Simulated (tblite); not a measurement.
# Run report: C$_{6}$H$_{10}$Si (charge +1), frequency calculation

C$_{6}$H$_{10}$Si, charge +1, multiplicity 2, SMILES CC#C[Si](C)[CH+]C, computed with GFN2-xTB harmonic vibrations, gas phase (tblite 0.8.0).

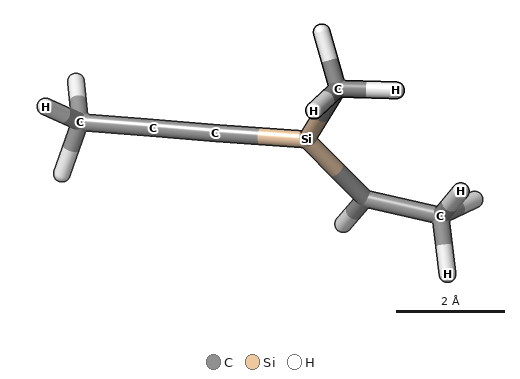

**Figure 1.** The structure (stick view, seen at a tilt). Bond lengths as drawn: C–C 1.21 to 1.47 Å, C–H 1.08 to 1.10 Å and C–Si 1.81 to 1.88 Å.

**Input file**
```
{"job": {"kind": "ir", "xc": "GFN2-xTB", "basis": "xTB"}, "charge": 1, "multiplicity": 2}
C      4.124013    -0.517323    -0.151556
C      2.723707    -0.326338     0.037127
C      1.531073    -0.157894     0.186025
Si    -0.246530     0.073461     0.450493
C     -1.105944     1.095042    -0.804900
C     -1.118632    -0.688726     1.927294
C     -2.518887     1.483289    -0.790950
H      4.568547     0.381941    -0.577885
H      4.295221    -1.352112    -0.831723
H      4.603103    -0.735665     0.802754
H     -0.531868     1.459081    -1.649749
H     -0.864678    -1.743840     2.026358
H     -2.202824    -0.614769     1.847864
H     -0.819767    -0.198552     2.853305
H     -2.607844     2.572330    -0.867093
H     -3.066441     1.137277     0.080977
H     -3.014941     1.113721    -1.695868
```

The first line tells a small driver script what to run in tblite; the rest is the geometry in Å.

Command:
```bash
OMP_NUM_THREADS=1 python <driver script> task.json out
```

**What the program printed**
```
mode    cm-1     km/mol
  1     -13.9      0.01
  2      14.1      0.03
  3      57.9      0.11
  4      63.7      0.05
  5     112.2      5.80
  6     126.4      2.78
  7     145.4      1.47
  8     211.3     36.30
  9     244.5     33.90
 10     303.8      9.67
 11     325.2      4.32
 12     339.5      2.76
 13     554.9     44.85
 14     586.9     16.19
 15     739.5     42.91
 16     808.8     57.86
 17     832.5    124.04
 18     853.4    183.83
 19     894.3     13.53
 20     981.5     16.55
 21     989.4     12.13
 22    1004.8     15.52
 23    1159.8      2.92
 24    1173.6     13.17
 25    1289.6     18.69
 26    1344.8    123.27
 27    1357.6     49.18
 28    1368.6     47.65
 29    1393.1     10.02
 30    1396.0     21.09
 31    1396.5     22.56
 32    1413.8     11.09
 33    1420.8     12.65
 34    1451.0     20.66
 35    2267.5    932.97
 36    2912.0      3.18
 37    2954.3      9.02
 38    3006.4      0.71
 39    3011.5      0.29
 40    3011.6      3.48
 41    3012.7      1.35
 42    3014.9      3.89
 43    3017.1     14.18
 44    3028.3      8.40
 45    3056.2      7.40
ZPE 350.876  H(298)-E 383.538  G(298)-E 251.349 kJ/mol  S 443.36 J/(mol K)
```

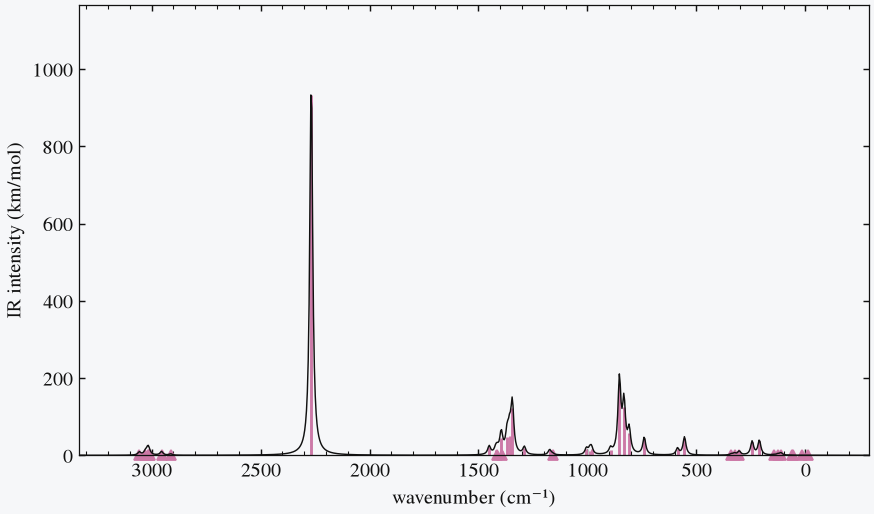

**Figure 2.** Harmonic infrared spectrum, unscaled: sticks (degenerate modes added up, dark ones marked on the axis) with a Lorentzian envelope of 16 cm⁻¹ full width, scaled to the tallest stick; imaginary modes are drawn at negative wavenumbers. 45 modes from 14i to 3056 cm⁻¹, 1 imaginary beyond 8i (14i cm⁻¹): not a clean minimum; so soft a mode can be a shallow saddle, an incomplete relaxation or noise of the force constants. The strongest line is at 2268 cm⁻¹ (933 km/mol).

**Results in brief**

```csv
quantity,value
outcome,converged
total energy,−520.4208 eV
zero-point energy,83.8610 kcal/mol
hardware,"1 CPU thread, shared host"
wall time,1.1 s
peak memory,0.55 GiB
```

Hardware: one thread of Intel Xeon Platinum 8259CL. The machine was shared with other jobs.
